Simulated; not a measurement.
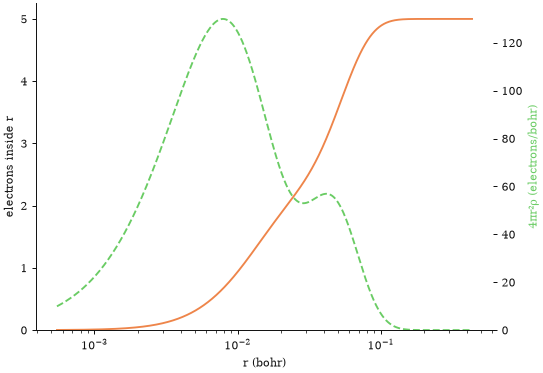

The U⁸⁷⁺ ion in the configuration [He] 2s2 2p1 (2p1/2: 1). Method: Dirac Kohn-Sham, BLYP, spin-unpolarised, spherical densities, point nucleus; computed with the in-house radial solver.

The plot shows the number of electrons inside radius r (solid) and the radial density 4πr²ρ (dashed).

What does the plot show?

The count levels off at 5 electrons. Half of them lie within 0.0311 bohr, 90 % within 0.0736 bohr and 99 % within 0.112 bohr. The radial density has a minimum at 0.0287 bohr, where the count stands at 2.4; this parts the shells that the density resolves.

Cost: the run behind this took 0.03 s (wall time) on one thread (processor not recorded).
